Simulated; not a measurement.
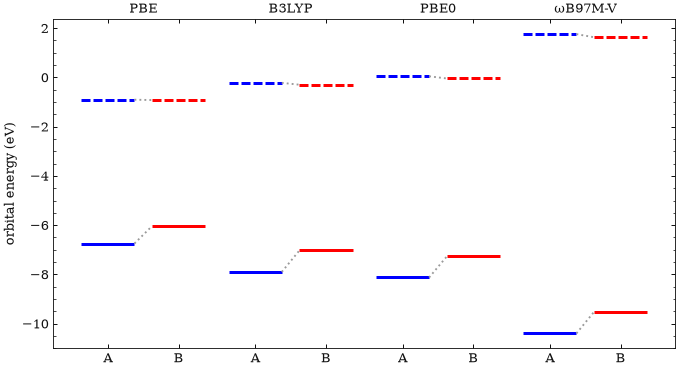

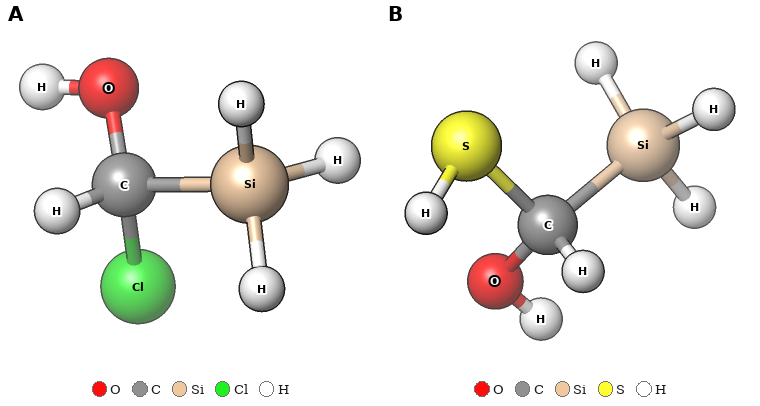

One change: A, CH₅ClOSi (SMILES O[C@H]([SiH3])Cl), becomes B, CH₆OSSi (SMILES O[C@@H]([SiH3])S). Cl on C is replaced by SH. HOMO (solid) and LUMO (dashed) computed in def2-TZVPP at PBE0-D4/def2-TZVP geometries, both minima by their frequencies, gas phase. Empty levels above zero depend strongly on the basis.

Q: What does the change do to HOMO and LUMO?

A: PBE: the HOMO rises by 0.71 eV, the LUMO hardly moves, and the separation goes from 5.84 to 5.11 eV. B3LYP: the HOMO rises by 0.87 eV, the LUMO falls by 0.08 eV, and the separation goes from 7.68 to 6.73 eV. PBE0: the HOMO rises by 0.86 eV, the LUMO falls by 0.09 eV, and the separation goes from 8.17 to 7.23 eV. ωB97M-V: the HOMO rises by 0.88 eV, the LUMO falls by 0.13 eV, and the separation goes from 12.15 to 11.15 eV.

Q: Do the functionals agree on the effect?

A: They agree on the direction for both levels; the HOMO shift lies between 0.71 and 0.88 eV and the LUMO shift between −0.13 and −0.01 eV, while the separations themselves differ by up to 6.3 eV between functionals.
